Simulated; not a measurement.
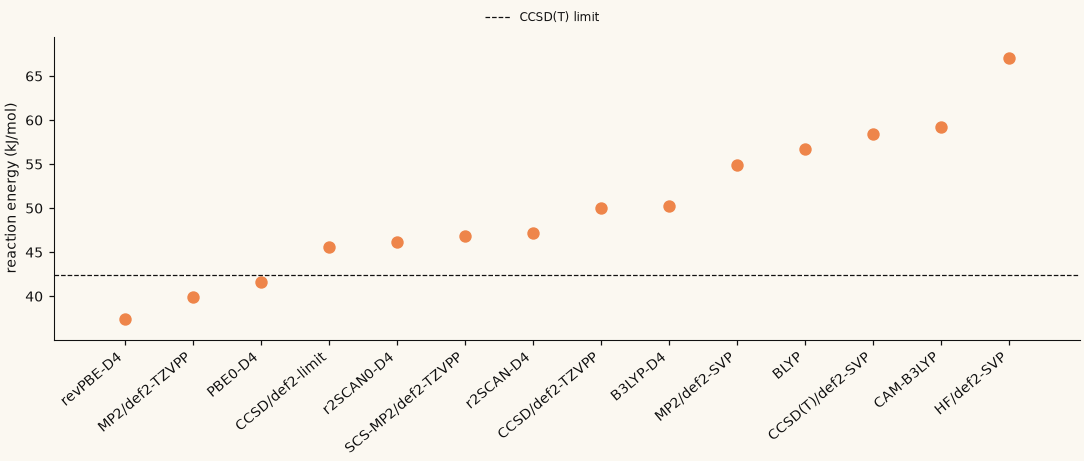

Electronic reaction energy of CH₅BFN (NCBF) + HCl (Cl) → CH₅BClN (NCBCl) + HF (F) (SMILES in brackets) at several levels (functionals in def2-TZVPP unless a basis is named), isolated molecules at PBE0-D4 triple-zeta geometries, minima by their frequencies, no zero-point or thermal terms. The line is frozen-core CCSD(T) at the basis limit (MP2 extrapolated from triple and quadruple zeta, plus CCSD(T) less MP2 in a smaller set). No dispersion term is added to BLYP and CAM-B3LYP. The distance of MP2/def2-TZVPP, SCS-MP2/def2-TZVPP, CCSD/def2-TZVPP, MP2/def2-SVP, CCSD(T)/def2-SVP and HF/def2-SVP to the limit includes basis error. The limit lies 4.4 kJ/mol from CCSD(T)/def2-TZVPP, so the line itself is uncertain by a part of that.

Q: What do zero-point energy and temperature add?

A: Zero-point change 2.9 kJ/mol; at 298.15 K and 1 bar the CCSD(T) limit plus thermal terms gives an enthalpy of reaction of 45.7 and a free energy of 46.6 kJ/mol (harmonic PBE0-D4 modes, ideal gas).

Q: Give the values.

A:
| level | kJ/mol | less CCSD(T) limit |
| --- | --- | --- |
| revPBE-D4 | 37.5 | −5.0 |
| MP2/def2-TZVPP | 39.9 | −2.5 |
| PBE0-D4 | 41.6 | −0.8 |
| CCSD/def2-limit | 45.6 | 3.2 |
| r2SCAN0-D4 | 46.2 | 3.8 |
| SCS-MP2/def2-TZVPP | 46.8 | 4.4 |
| r2SCAN-D4 | 47.2 | 4.8 |
| CCSD/def2-TZVPP | 50.0 | 7.6 |
| B3LYP-D4 | 50.3 | 7.8 |
| MP2/def2-SVP | 54.8 | 12.4 |
| BLYP | 56.7 | 14.3 |
| CCSD(T)/def2-SVP | 58.4 | 16.0 |
| CAM-B3LYP | 59.2 | 16.8 |
| HF/def2-SVP | 67.1 | 24.7 |
| CCSD(T) limit | 42.4 | 0.0 |

Caveats: one conformer of each flexible molecule.
